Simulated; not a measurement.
## Angle-resolved view of PtSe2 on SnS2

Wanted: the spectral function of PtSe2 on SnS2 in each sheet's zone.

Method: DFT, LDA, plane-wave PAW, default files, scalar-relativistic, in the first sound run; inputs show where later runs differ.

### 1. Set-up

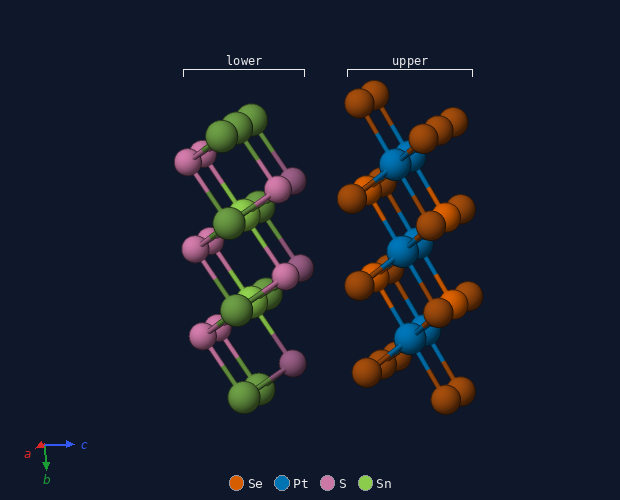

The starting structure, seen from the side, with the c axis across the page (selenium orange, platinum blue, sulfur pink, tin green). 1×2×1 cells are drawn. Some periodic images of atoms are drawn too.

The cell holds 6 atoms: 2 Se, 1 Pt, 2 S and 1 Sn. Cell: a = 3.700 Å, b = 3.700 Å, c = 22.603 Å, α = 90.0°, β = 90.0°, γ = 120.0°. It derives from PtSe2 and SnS2. How the cell was made: stack; lower: SnS2; upper: PtSe2; cells lower: 1; cells upper: 1; strain percent: 0.65. Regions: upper, 3 atoms (2 Se and 1 Pt); lower, 3 atoms (2 S and 1 Sn). Vacuum lies along c.

### 2. Relaxing the atoms

The cut or typed positions aren't at rest, and spectra shift with geometry, so the relaxation comes first. A dipole correction cancels the field between unlike faces. A dispersion term is on, which sets the spacing of the sheets. Its parameters are those fitted for PBE, a rough choice beside LDA, which binds strongly by itself.

Input file input.yaml:

```yaml
crystal:
  lattice:
    - [3.69992344, 0.0, 0.0]
    - [-1.84996172, 3.2042276911, 0.0]
    - [0.0, 0.0, 22.6030643076]
  atoms:
    - { symbol: Se, position: [0.333333333, 0.666666667, 0.690307478] }
    - { symbol: Pt, position: [0.0, 0.0, 0.634319493] }
    - { symbol: Se, position: [0.666666667, 0.333333333, 0.578331509] }
    - { symbol: S, position: [0.666666667, 0.333333333, 0.438969874] }
    - { symbol: Sn, position: [0.333333333, 0.666666667, 0.374338898] }
    - { symbol: S, position: [0.0, 0.0, 0.309692522] }
kpoints:
  mp_grid: { grid: [12, 12, 1] }
scf:
  occupations: { method: fermi_dirac, width: 0.02 }
  n_extra_bands: 8
hamiltonian:
  xc: lda
  pseudopotentials: { kind: paw }
  dispersion: d3bj
output:
  forces: true
  write_potential: true
  volumetric_format: []
efield:
  axis: 3
  dipole_correction: true
relax:
  f_tol: 0.03
  max_steps: 45
```

On the command line:

```console
$ dft run input.yaml --threads 4 --pin off --max-ram 12288MiB --backend cpu --events-out ev --progress --plain --runs-dir out
```

Numbers of over 12 decimals in the logs are rounded to 6 here.

Log:

```text
Warning: the engine holds no damping parameters fitted to this dispersion correction and functional, so the run takes those fitted to pbe (hamiltonian.dispersion, under Limitations)
scf.n_extra_bands = 8 over 38 filled bands (N_el = 76.0): the run solves 46 bands
Engine: dft, aarch64-unknown-linux-gnu
Pseudopotentials: kind: paw
Pseudopotential: Se, paw, valence charge 16, recommended cutoff 420 eV (normal), Se.paw
Pseudopotential: Pt, paw, valence charge 18, recommended cutoff 420 eV (normal), Pt.paw
Pseudopotential: S, paw, valence charge 6, recommended cutoff 420 eV (normal), S.paw
Pseudopotential: Sn, paw, valence charge 14, recommended cutoff 420 eV (normal), Sn.paw
Functional definition: SPW92
  exchange = slater_x
  correlation = pw_c
Crystal: 6 atoms, lattice volume = 267.968 Å³
Basis set: ecut = 420 eV, 5235 PW (Γ)
Bands: 46, of which v1, the nominal top of the filled ones, is band 38 counted from 1 (37 counted from 0)
Symmetry: 6 space group operations
Space group: P3m1 (ITA 156), of the structure as read, at distance tolerance 6.4e-5 Å
k-points: 19 of 144 (time reversal used)
Non-local potential: Se, projectors of the file, l = 0: 2, l = 1: 2, l = 2: 3, l = 3: 1
Non-local potential: Pt, projectors of the file, l = 0: 3, l = 1: 2, l = 2: 2, l = 3: 1
Non-local potential: S, projectors of the file, l = 0: 2, l = 1: 2, l = 2: 2
Non-local potential: Sn, projectors of the file, l = 0: 2, l = 1: 2, l = 2: 2, l = 3: 2
PAW form: soft (Blöchl's): semilocal exchange-correlation on the pseudo side does not see the compensation charge
PAW frozen core: Se, regenerated for the run's functional, and the local potential with it (the file was generated under x = pbe(κ = 0.804, μ = 0.219515), c = pbe(β = 0.066725))
PAW frozen core: Pt, regenerated for the run's functional, and the local potential with it (the file was generated under x = pbe(κ = 0.804, μ = 0.219515), c = pbe(β = 0.066725))
PAW frozen core: S, regenerated for the run's functional, and the local potential with it (the file was generated under x = pbe(κ = 0.804, μ = 0.219515), c = pbe(β = 0.066725))
PAW frozen core: Sn, regenerated for the run's functional, and the local potential with it (the file was generated under x = pbe(κ = 0.804, μ = 0.219515), c = pbe(β = 0.066725))
PAW one-centre angular grid: Se, 590 points (default); XC on 64 Gauss nodes
PAW one-centre angular grid: Pt, 590 points (default); XC on 64 Gauss nodes
PAW one-centre angular grid: S, 110 points (default); XC on 64 Gauss nodes
PAW one-centre angular grid: Sn, 590 points (default); XC on 64 Gauss nodes
Initial density: superposition of atomic densities (neutral atoms: chi_scale 0, normalization atom), corrected by the library's trained network
Initial wavefunctions: pseudopotential atomic-orbital guess
Functional: x = slater, c = lda
SCF iter   1: F=—  HF=-30634.054402 eV  |F-HF|=—  |Δ(HF+E_count)|=         —  Δρ=4.99e-3  dr2=1.64e-1  ethr=1.77e-3  p=0.041 e·Å  D=2.80e-2 V/Å  ΔV_dip=-0.63 eV  dr2_dipole=4.60e-2  V_vac-E_F(+/−)=5.28/5.91 eV  ⟨swp⟩=10.2  Hψ=3934  notcnv=0  defer=1
efield: sawtooth ramp at fractional position 0.9500 (placed from the atoms, in the widest stretch of the axis that holds none; the zero of the levels goes with the place), width 0.1000; the density the first Hamiltonian is built on has a dipole p = 0.041 e·Å; the dipole correction subtracts the counter field D = 2.80e-2 V/Å, which shifts the + side's vacuum level by -0.63 eV against the − side's; the planar-averaged density in the ramp window peaks in size at 4.7e-5 e/Å³
preconditioner: auto → Resta (q_TF=auto, 2.211 Å⁻¹)  ε∞=2.5  [insulator: Δε(μ)=0.686 eV  Ē_g=12.652 eV  σ=0.020 eV  W_gap=1.00  n_scr=56 (ndim 8)  ℏωp=15.7 eV  f_vac=0.499  D(μ)=0.00/eV (n_scr^D=0)  ε∞_Penn≈2.5  vacuum switching on, ρ_ref=1.2e-2 e/Å³]
SCF iter   2: F=—  HF=-30634.034935 eV  |F-HF|=—  |Δ(HF+E_count)|=   1.95e-2  Δρ=3.71e-3  dr2=2.85e-1  ethr=2.15e-4  p=-0.034 e·Å  D=-2.33e-2 V/Å  ΔV_dip=0.53 eV  dr2_dipole=1.59e-1  V_vac-E_F(+/−)=5.98/5.45 eV  ⟨swp⟩=3.0  Hψ=1427  notcnv=0  defer=55
preconditioner: auto → LDOS  [insulator: Δε(μ)=0.108 eV  Ē_g=12.608 eV  σ=0.020 eV  W_gap=0.80  n_scr=56 (ndim 8)  ℏωp=15.7 eV  f_vac=0.499  D(μ)=1.91/eV (n_scr^D=8)  ε∞_Penn≈2.6  β→1.0]
SCF iter   3: F=—  HF=-30634.012565 eV  |F-HF|=—  |Δ(HF+E_count)|=   2.24e-2  Δρ=1.27e-3  dr2=1.90e-2  ethr=2.15e-4  p=0.017 e·Å  D=1.14e-2 V/Å  ΔV_dip=-0.26 eV  dr2_dipole=6.70e-3  V_vac-E_F(+/−)=5.57/5.83 eV  ⟨swp⟩=2.6  Hψ=1198  notcnv=0  defer=63
SCF iter   4: F=—  HF=-30634.009784 eV  |F-HF|=—  |Δ(HF+E_count)|=   2.78e-3  Δρ=7.36e-4  dr2=1.44e-2  ethr=2.50e-5  p=0.011 e·Å  D=7.49e-3 V/Å  ΔV_dip=-0.17 eV  dr2_dipole=4.00e-3  V_vac-E_F(+/−)=5.58/5.75 eV  ⟨swp⟩=2.6  Hψ=1181  notcnv=0  defer=63
SCF iter   5: F=—  HF=-30634.008073 eV  |F-HF|=—  |Δ(HF+E_count)|=   1.71e-3  Δρ=2.30e-4  dr2=1.37e-3  ethr=1.90e-5  p=0.005 e·Å  D=3.38e-3 V/Å  ΔV_dip=-0.08 eV  dr2_dipole=4.58e-4  V_vac-E_F(+/−)=5.67/5.74 eV  ⟨swp⟩=2.0  Hψ=1025  notcnv=0  defer=63
SCF iter   6: F=—  HF=-30634.007862 eV  |F-HF|=—  |Δ(HF+E_count)|=   2.11e-4  Δρ=6.73e-5  dr2=1.76e-5  ethr=1.80e-6  p=0.002 e·Å  D=1.21e-3 V/Å  ΔV_dip=-0.03 eV  dr2_dipole=1.95e-7  V_vac-E_F(+/−)=5.68/5.71 eV  ⟨swp⟩=2.0  Hψ=1225  notcnv=0  defer=61
SCF iter   7: F=-30634.007859 eV  HF=-30634.007860 eV  |F-HF|=9.77e-7  |Δ(HF+E_count)|=   2.04e-6  Δρ=2.53e-5  dr2=1.75e-6  ethr=2.31e-8  p=0.002 e·Å  D=1.33e-3 V/Å  ΔV_dip=-0.03 eV  dr2_dipole=2.55e-7  V_vac-E_F(+/−)=5.68/5.71 eV  ⟨swp⟩=12.4  Hψ=8270  notcnv=0
SCF 1 converged in 7 iterations: F = -30634.007859 eV  dr2 = 1.75e-6
  greatest PAW one-centre occupation: 1.000 electrons in one spin orbital (limit 2), on the Se atom at site 2 (counted from 0), in its partial waves of l = 2
relax step   1: F+E_penalty+E_count = -30634.00785897 eV  Δ(F+E_penalty+E_count) = +0.000e0 eV  max|allowed force component| = 3.157e-1 eV/Å  Δτ_max = 0.0000 Å  (7 SCF iters, dr2 threshold 2.25e-5 eV, accepted)
Initial density: handed on by an earlier stage of this run
Initial wavefunctions: those handed on with the density
iter 1 solved again at ethr=1.87e-4 eV; its pass at ethr=3.10e-3 eV (dr2=1.42e-1 eV) is discarded
SCF iter   1: F=—  HF=-30634.043605 eV  |F-HF|=—  |Δ(HF+E_count)|=         —  Δρ=1.33e-2  dr2=1.43e-1  ethr=1.87e-4  p=0.002 e·Å  D=1.33e-3 V/Å  ΔV_dip=-0.03 eV  dr2_dipole=1.51e-4  V_vac-E_F(+/−)=5.69/5.72 eV  ⟨swp⟩=2.0  Hψ=3688  notcnv=0  defer=48
[...]
SCF iter   7: F=—  HF=-30634.003394 eV  |F-HF|=—  |Δ(HF+E_count)|=   1.86e-7  Δρ=4.94e-5  dr2=3.10e-5  ethr=8.19e-9  p=-0.007 e·Å  D=-4.49e-3 V/Å  ΔV_dip=0.10 eV  dr2_dipole=1.18e-6  V_vac-E_F(+/−)=5.72/5.62 eV  ⟨swp⟩=12.6  Hψ=8280  notcnv=0
SCF iter   8: F=-30634.003389 eV  HF=-30634.003391 eV  |F-HF|=1.41e-6  |Δ(HF+E_count)|=   2.74e-6  Δρ=1.60e-5  dr2=2.00e-6  ethr=8.19e-9  p=-0.007 e·Å  D=-4.59e-3 V/Å  ΔV_dip=0.10 eV  dr2_dipole=2.41e-8  V_vac-E_F(+/−)=5.72/5.61 eV  ⟨swp⟩=10.3  Hψ=6877  notcnv=0
SCF 2 converged in 8 iterations: F = -30634.003389 eV  dr2 = 2.00e-6
relax step   2: F+E_penalty+E_count = -30634.00338947 eV  Δ(F+E_penalty+E_count) = +4.470e-3 eV  max|allowed force component| = 4.233e-1 eV/Å  Δτ_max = 0.1935 Å  (8 SCF iters, dr2 threshold 6.23e-6 eV, rejected (line search))
SCF iter   1: F=—  HF=-30634.035882 eV  |F-HF|=—  |Δ(HF+E_count)|=         —  Δρ=7.74e-3  dr2=4.55e-2  ethr=6.15e-4  p=-0.007 e·Å  D=-4.59e-3 V/Å  ΔV_dip=0.10 eV  dr2_dipole=2.89e-5  V_vac-E_F(+/−)=5.72/5.61 eV  ⟨swp⟩=5.4  Hψ=2476  notcnv=0  defer=44
efield: sawtooth ramp at fractional position 0.9500 (handed on by an earlier solve), width 0.1000; the density the first Hamiltonian is built on has a dipole p = -0.007 e·Å; the dipole correction subtracts the counter field D = -4.59e-3 V/Å, which shifts the + side's vacuum level by +0.10 eV against the − side's; the planar-averaged density in the ramp window peaks in size at 3.9e-6 e/Å³
preconditioner: auto → LDOS  [insulator: Δε(μ)=0.164 eV  Ē_g=12.657 eV  σ=0.020 eV  W_gap=0.96  n_scr=56 (ndim 8)  ℏωp=15.7 eV  f_vac=0.496  D(μ)=0.15/eV (n_scr^D=2)  ε∞_Penn≈2.5  β→1.0]
SCF iter   2: F=—  HF=-30634.028315 eV  |F-HF|=—  |Δ(HF+E_count)|=   7.57e-3  Δρ=1.66e-3  dr2=1.28e-2  ethr=5.98e-5  p=-0.003 e·Å  D=-2.13e-3 V/Å  ΔV_dip=0.05 eV  dr2_dipole=8.65e-4  V_vac-E_F(+/−)=5.71/5.67 eV  ⟨swp⟩=2.9  Hψ=1845  notcnv=0  defer=58
preconditioner: auto → Resta (q_TF=auto, 2.211 Å⁻¹)  ε∞=2.5  [insulator: Δε(μ)=0.177 eV  Ē_g=12.657 eV  σ=0.020 eV  W_gap=0.97  n_scr=56 (ndim 8)  ℏωp=15.7 eV  f_vac=0.497  D(μ)=0.11/eV (n_scr^D=0)  ε∞_Penn≈2.5  vacuum switching on, ρ_ref=1.2e-2 e/Å³  β→0.5]
SCF iter   3: F=—  HF=-30634.025015 eV  |F-HF|=—  |Δ(HF+E_count)|=   3.30e-3  Δρ=8.48e-4  dr2=7.36e-3  ethr=1.68e-5  p=0.006 e·Å  D=4.03e-3 V/Å  ΔV_dip=-0.09 eV  dr2_dipole=3.83e-3  V_vac-E_F(+/−)=5.62/5.72 eV  ⟨swp⟩=2.1  Hψ=1592  notcnv=0  defer=58
SCF iter   4: F=—  HF=-30634.024307 eV  |F-HF|=—  |Δ(HF+E_count)|=   7.08e-4  Δρ=4.91e-4  dr2=1.97e-3  ethr=9.69e-6  p=-0.006 e·Å  D=-3.81e-3 V/Å  ΔV_dip=0.09 eV  dr2_dipole=6.16e-4  V_vac-E_F(+/−)=5.74/5.65 eV  ⟨swp⟩=2.0  Hψ=1103  notcnv=0  defer=58
SCF iter   5: F=—  HF=-30634.024146 eV  |F-HF|=—  |Δ(HF+E_count)|=   1.61e-4  Δρ=2.10e-4  dr2=3.02e-4  ethr=2.59e-6  p=-0.005 e·Å  D=-3.23e-3 V/Å  ΔV_dip=0.07 eV  dr2_dipole=1.45e-4  V_vac-E_F(+/−)=5.72/5.65 eV  ⟨swp⟩=2.0  Hψ=939  notcnv=0  defer=58
SCF iter   6: F=—  HF=-30634.024100 eV  |F-HF|=—  |Δ(HF+E_count)|=   4.61e-5  Δρ=7.78e-5  dr2=2.17e-5  ethr=3.97e-7  p=-0.003 e·Å  D=-2.29e-3 V/Å  ΔV_dip=0.05 eV  dr2_dipole=3.81e-6  V_vac-E_F(+/−)=5.71/5.66 eV  ⟨swp⟩=2.1  Hψ=1139  notcnv=0  defer=58
SCF iter   7: F=—  HF=-30634.024156 eV  |F-HF|=—  |Δ(HF+E_count)|=   5.57e-5  Δρ=3.28e-5  dr2=7.32e-6  ethr=2.86e-8  p=-0.003 e·Å  D=-2.31e-3 V/Å  ΔV_dip=0.05 eV  dr2_dipole=9.27e-7  V_vac-E_F(+/−)=5.71/5.66 eV  ⟨swp⟩=2.0  Hψ=1074  notcnv=0  defer=58
SCF iter   8: F=—  HF=-30634.024155 eV  |F-HF|=—  |Δ(HF+E_count)|=   8.87e-7  Δρ=7.65e-6  dr2=2.78e-7  ethr=9.63e-9  p=-0.003 e·Å  D=-2.28e-3 V/Å  ΔV_dip=0.05 eV  dr2_dipole=5.11e-8  V_vac-E_F(+/−)=5.71/5.66 eV  ⟨swp⟩=2.0  Hψ=1068  notcnv=0  defer=58
SCF iter   9: F=-30634.024155 eV  HF=-30634.024155 eV  |F-HF|=7.23e-9  |Δ(HF+E_count)|=   1.72e-9  Δρ=3.60e-6  dr2=3.34e-8  ethr=1.32e-10  p=-0.003 e·Å  D=-2.26e-3 V/Å  ΔV_dip=0.05 eV  dr2_dipole=2.83e-10  V_vac-E_F(+/−)=5.71/5.66 eV  ⟨swp⟩=10.2  Hψ=6096  notcnv=0
SCF 3 converged in 9 iterations: F = -30634.024155 eV  dr2 = 3.34e-8
relax step   3: F+E_penalty+E_count = -30634.02415504 eV  Δ(F+E_penalty+E_count) = -1.630e-2 eV  max|allowed force component| = 2.442e-2 eV/Å  Δτ_max = 0.0845 Å  (9 SCF iters, accepted)
NSCF: frozen V_eff on 19 k-points
the band table was solved once a step of the walk had ended and its energy, with any forces and stress, was formed, with the checks that follow a solve (4539 applications of the Hamiltonian). They found nothing against the state; the energy, forces and stress were not computed again (output.eigenvalues in the input reference)
WARN: The output density's exchange-correlation potential varies sharply where the density is thin. Do not read a vacuum level from v_tot or v_xc, or from such a field of the output density. On a cell that repeats whose density bears no net charge and no dipole along the vacuum's axis use v_es (v_loc + v_h of the components); under efield.dipole_correction with no amplitude use v_es + v_field, which holds any externa [...]
SCF converged after 9 iterations
Free energy (F): -30634.024155 eV
Harris-Foulkes:  -30634.024155 eV  (|F-HF|=7.23e-9)
Internal energy: -30634.023963 eV  (E = F + TS)
E sigma→0 (E₀):  -30634.024059 eV
Entropy (-TS):   -0.000192 eV (-0.032 meV/atom)
Fermi energy:    1.707409 eV
Dipole field:    D = -0.002280 V/Å  (p = -0.003376 e·Å, saw-weighted, corrected)
Work function:   Φ+ = 5.7141 eV   Φ− = 5.6626 eV
Levels:          The Fermi level and band energies are counted from a zero that moves with the ramp; work functions are not
--- Per-component energies (eV) ---
  E_band       = -1771.015168
  E_kinetic    = 1279.780042
  E_local      = -59790.153633  (includes V_loc(G=0)·N_el)
  E_nonlocal   = -937.218409
  E_hartree    = 29347.090585
  E_xc         = -1037.336131
  E_vxc        = -772.070902  (∫ρ·V_xc dr)
  E_paw        = -17971.123609  (= ΣΔE_a)
  E_vpaw       = -245.729225  (= ΣTr[D̂ρ^β])
  E_aug_tail   = -0.001018  (compensation charges beyond the density's cutoff)
  E_efield     = 0.000004  (sawtooth field / dipole correction)
  E_vefield    = 0.180808  (∫n·V_field dr)
  E_ewald      = 18471.164651
  E_disp       = -1.856331  (pairwise vdW)
  E_core_change = 5.629887  (= ΣΔE_core)
  E_smearing   = -0.000192  (= −TS)
  E_closure    = -0.000000  (closes the sum)
  Σ components = -30634.024155   (vs F -30634.024155, Δ=0.00e0)
--- Forces (eV/Å), atoms counted from 1 ---
  atom   1  Se     0.00000000     0.00000000    -0.01648283
  atom   2  Pt     0.00000000    -0.00000000     0.00028291
  atom   3  Se     0.00000000    -0.00000000     0.02441902
  atom   4  S      0.00000000    -0.00000000    -0.01641560
  atom   5  Sn     0.00000000     0.00000000     0.02332483
  atom   6  S      0.00000000     0.00000000    -0.01512046
  max |Σ_I F_I| component: 7.86e-6 eV/Å
--- Band table (eV; the first three rows and the last of 19) ---
  k-point 0: bands = [... 34 lower, 0.3746, 1.0337, 1.4212, 1.4212, 2.6388, 3.8192, 4.5964, 4.5964, ... 4 higher]
  k-point 1: bands = [... 34 lower, 0.2235, 1.1577, 1.4250, 1.4494, 2.9377, 4.0422, 4.2326, 4.4689, ... 4 higher]
  k-point 2: bands = [... 34 lower, 0.2687, 1.2749, 1.3469, 1.5327, 3.1338, 3.1627, 4.2435, 4.7688, ... 4 higher]
  k-point 18: bands = [... 34 lower, -0.3627, -0.1838, 0.4682, 0.6573, 2.9120, 3.3481, 3.4217, 6.4380, ... 4 higher]
--- Relaxed structure (3 steps of the walk, 2 accepted, 0 SCFs on fresh bases) ---
  F+E_penalty+E_count = -30634.02415504 eV   max|allowed force component| = 2.442e-2 eV/Å
  atoms:
    - { symbol: Se, position: [0.333333, 0.666667, 0.693059] }
    - { symbol: Pt, position: [0, 0, 0.636824] }
    - { symbol: Se, position: [0.666667, 0.333333, 0.580760] }
    - { symbol: S, position: [0.666667, 0.333333, 0.435230] }
    - { symbol: Sn, position: [0.333333, 0.666667, 0.371623] }
    - { symbol: S, position: [0, 0, 0.308464] }
```

It took 15 s on 4 threads of Arm Neoverse V2, shared host; peak memory 0.68 GiB; 58 s of CPU time.

The steps of the relaxation:

```csv
step,energy less that of the first step (eV),largest force component (eV/Å)
1,0.0000,0.3157
2,0.0045,0.4233
3,-0.0163,0.0244
```

Relaxation step 2 was tried and not accepted.

Forces are held to the 6 operations that the run works with; a distortion that breaks them can't arise in this run.

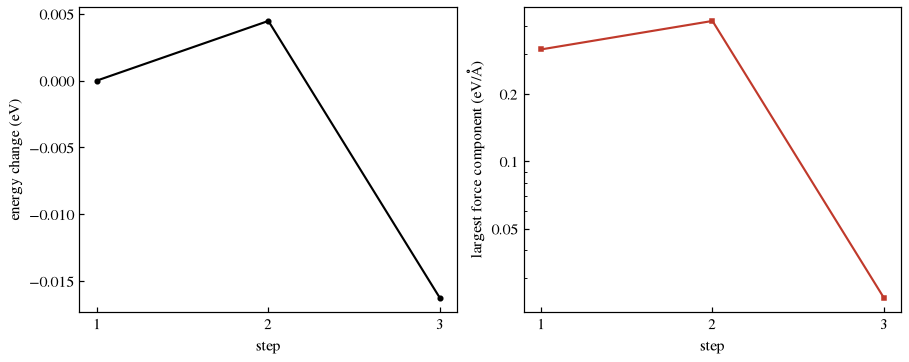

Energy and largest force along the relaxation.

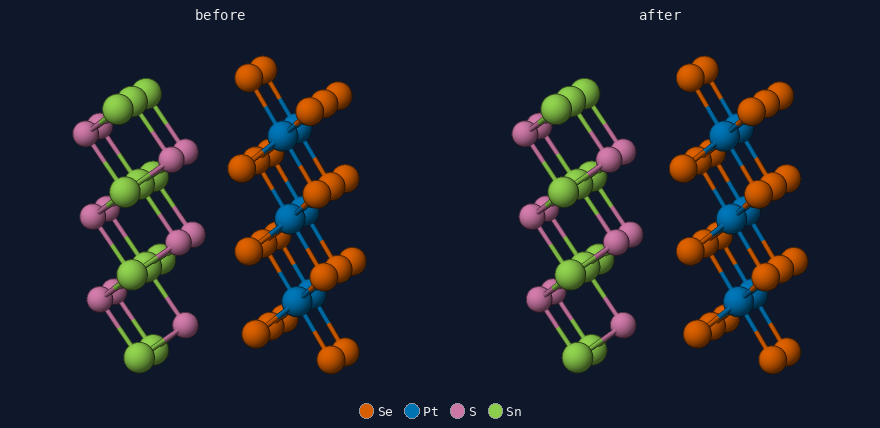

The structure before and after the relaxation, drawn at the same scale.

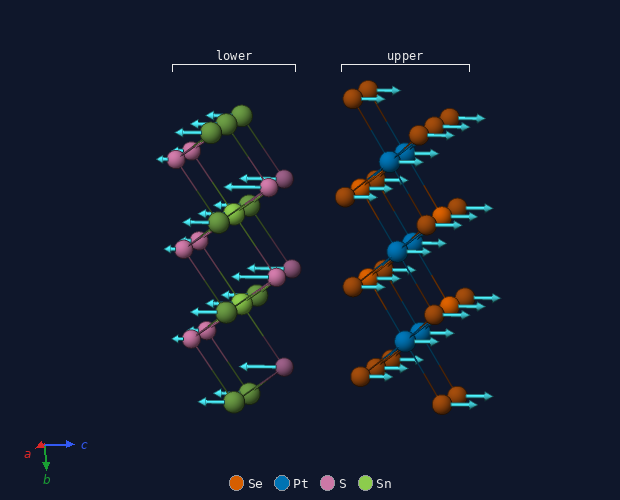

Displacements in the relaxation, exaggerated; the longest in the cell stands for 0.08 Å. 1×2×1 cells are drawn. Some periodic images of atoms are drawn too.

The atoms that moved most (Å):

```csv
atom,dx,dy,dz,length
S4,0.000,0.000,-0.085,0.085
Se1,0.000,0.000,0.062,0.062
Sn5,0.000,0.000,-0.061,0.061
Pt2,0.000,0.000,0.057,0.057
Se3,0.000,0.000,0.055,0.055
S6,0.000,0.000,-0.028,0.028
```

Final coordinates:

```xyz
6
Lattice="3.6999 0.0000 0.0000 -1.8500 3.2042 0.0000 0.0000 0.0000 22.6031" Properties=species:S:1:pos:R:3
Se    0.0000    2.1362   15.6652
Pt    0.0000    0.0000   14.3942
Se    1.8500    1.0681   13.1270
S     1.8500    1.0681    9.8375
Sn    0.0000    2.1362    8.3998
S     0.0000    0.0000    6.9722
```

Numbers from this step:

| Quantity | Value |
| --- | --- |
| free energy | -30634.0242 eV |
| energy at zero smearing | -30634.0241 eV |
| Fermi energy | 1.707 eV |
| symmetry operations | 6 |
| gap on the k-mesh | 0.1895 eV |
| ionisation potential, upper face | 5.825 eV |
| upper vacuum level less the lowest empty level (Kohn–Sham affinity) | 5.636 eV |
| ionisation potential, lower face | 5.774 eV |

The relaxation ends 2.7 meV an atom lower, with a largest force component of 0.024 eV/Å.

(Part 1 of 3 ends here.)

[Logs are printed without paths, hosts, clocks, repeated set-up lines and the standing remarks that a program may print on its own settings, such as how far it seeks lower states.]

[Hosts, paths, dates, database ids (printed as entryN), source tags and the programs' standing remarks are cut or masked in the printed files.]

[Maps of the electrostatic potential energy from the program leave out the sawtooth potential of an applied field or a dipole correction, so their vacuum need not be flat; work functions include it.]
